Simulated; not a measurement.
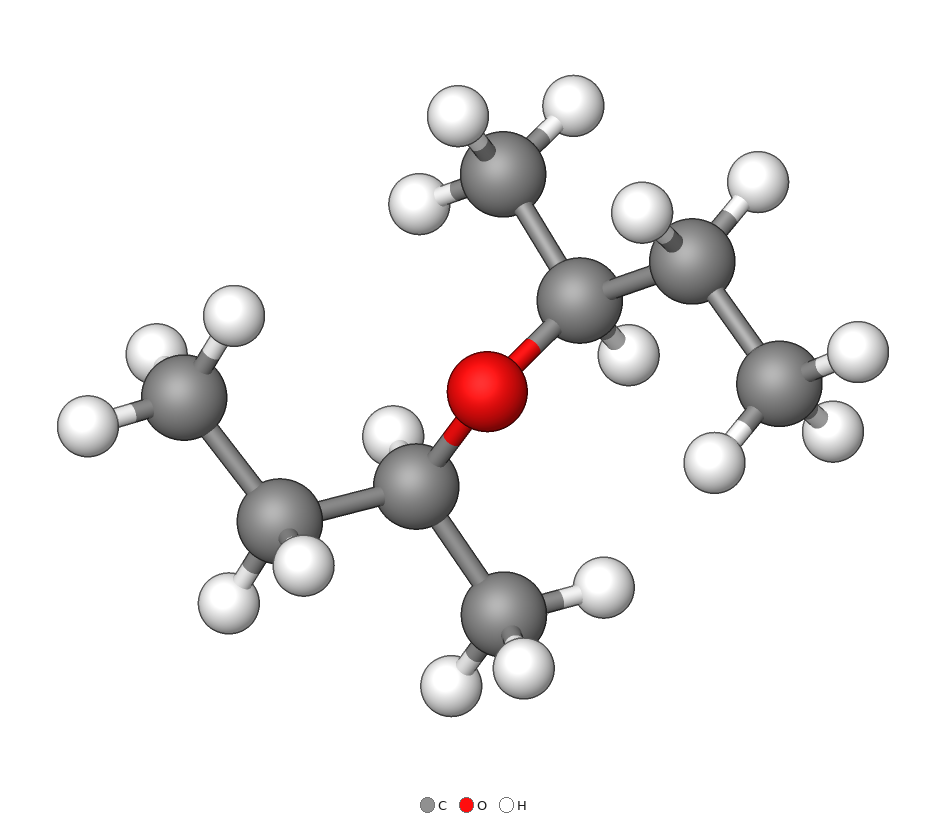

Source: calculation with the program.

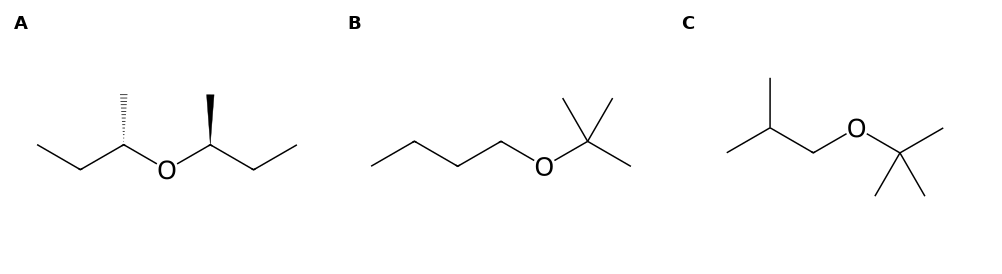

**The first picture shows one of the molecules drawn in the second. Which?**

A, `CC[C@H](C)O[C@@H](C)CC`.

Time and hardware: 3 timed runs behind this (inputs of 27 atoms) took 18 to 27 s of wall time each, on one NVIDIA H100 GPU, with 4 threads of AMD EPYC 7R13. The hosts and some GPUs were shared, and the program was a development build.
